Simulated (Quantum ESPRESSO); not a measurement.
# Energy and gap at +3 % biaxial strain: honeycomb GaP, 1 layer

**Set-up.** Quantum ESPRESSO 7.5 driven by ASE, PBE, GBRV ultrasoft, ESM (bc1); atomic heights clamped; cell area 13.156 Å² at zero strain.

| strain (%) | energy (meV a cell) | gap on the mesh (eV) |
| --- | --- | --- |
| −3 | 78.14 | 2.199 |
| −1.5 | 18.67 | 2.007 |
| 0 | 0.00 | 1.638 |
| +1.5 | 16.47 | 1.285 |

One more run was made and is withheld. What are energy and gap at +3 %, and how stiff is the sheet?

**Worked estimate.** About zero, E'' = (18.67 + 16.47 − 2 × 0.00)/1.5² = 15.62 meV per %² and E' = (16.47 − 18.67)/3 = −0.73 meV per %. With E = A K ε², where K = (C11 + C22)/2 + C12 (C11 + C12 for a hexagonal sheet), K = 15.62 × 10/(2 × 13.156) × 16.02 = 95 N/m. The parabola gives E(+3 %) = 0.00 + 3 × (−0.73) + 4.5 × 15.62 = 68.1 meV. Continuing the last slope, the gap is 2 × 1.285 − 1.638 = 0.932 eV.

What the calculation gave: E = 62.6 meV and the gap 0.951 eV. The parabola misses by +5.5 meV, too high, since bonds soften under tension. The gap's line misses by −0.019 eV.

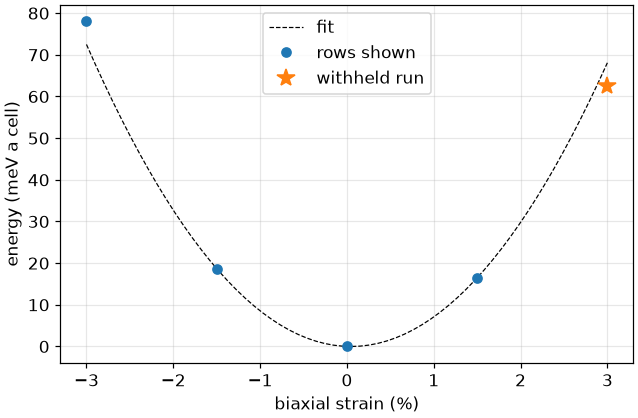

The rows shown, the fit and the withheld run.

Caveats: Clamped heights stiffen sheets with several planes. Semilocal gap, no spin-orbit coupling.

Run time: 2.7 min on 2 MPI ranks of Intel Xeon 6975P-C (Granite Rapids), shared host (Quantum ESPRESSO, whole script of 5 runs, PBE, GaP, k-mesh 12×12×1, cutoff 40 Ry).
